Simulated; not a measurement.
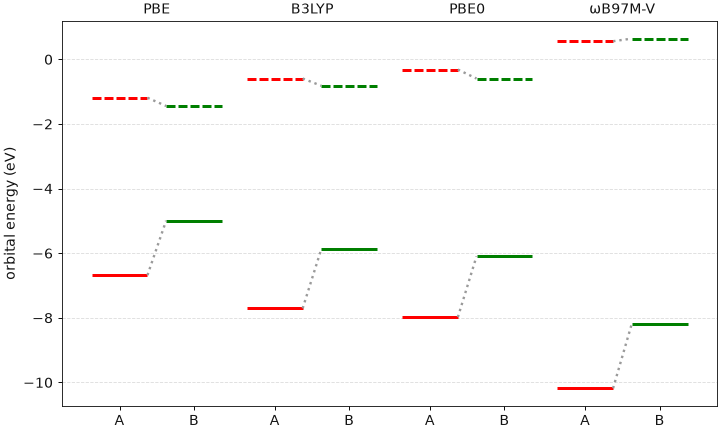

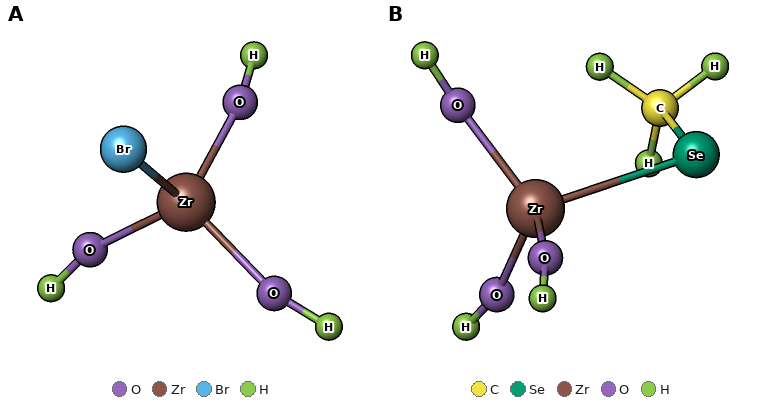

One change: A, ZrH₃O₃Br (SMILES [OH][Zr]([OH])([OH])[Br]), becomes B, CH₆O₃SeZr (SMILES C[Se][Zr]([OH])([OH])[OH]). Br on Zr is replaced by CH₃Se (bound through Se). HOMO (solid) and LUMO (dashed) computed in def2-TZVPP at PBE0-D4/def2-TZVP geometries, both minima by their frequencies, gas phase. Empty levels above zero depend strongly on the basis.

What does the change do to HOMO and LUMO?

Answer. PBE: the HOMO rises by 1.68 eV, the LUMO falls by 0.26 eV, and the separation goes from 5.49 to 3.55 eV. B3LYP: the HOMO rises by 1.83 eV, the LUMO falls by 0.22 eV, and the separation goes from 7.11 to 5.06 eV. PBE0: the HOMO rises by 1.88 eV, the LUMO falls by 0.28 eV, and the separation goes from 7.66 to 5.50 eV. ωB97M-V: the HOMO rises by 1.99 eV, the LUMO rises by 0.08 eV, and the separation goes from 10.74 to 8.83 eV.

Do the functionals agree on the effect?

Answer. Not on every direction; the HOMO shift lies between 1.68 and 1.99 eV and the LUMO shift between −0.28 and 0.08 eV, while the separations themselves differ by up to 5.3 eV between functionals.

Caveats: core potentials past krypton; one conformer of each flexible molecule.
